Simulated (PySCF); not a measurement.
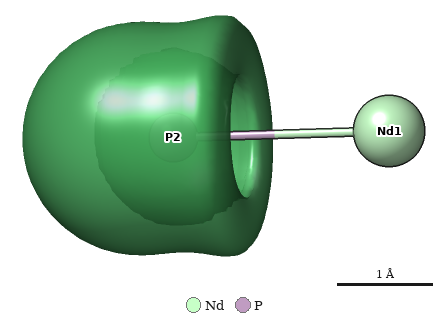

Figure 1: NdP (quartet). Isosurface of the ELF at 0.8 (green), seen from one side. Core shells and regions of very low density are left out.

⟨S²⟩ = 3.88, above the pure value of 3.75.

Computed with PySCF 2.14.0, PBE0/x2c-SVPall, spin-free X2C-1e, Gaussian nucleus, at a bond length of 2.346 Å.

### Describe the localisation domains.

The ELF exceeds this value in one ring or bowl of non-bonding electrons around P.

Values along some short contacts:
Nd–P (2.35 Å): the ELF peaks at about 0.60 in the valence shell of P, 0.9 Å from its nucleus, and is about 0.40 at the midpoint.
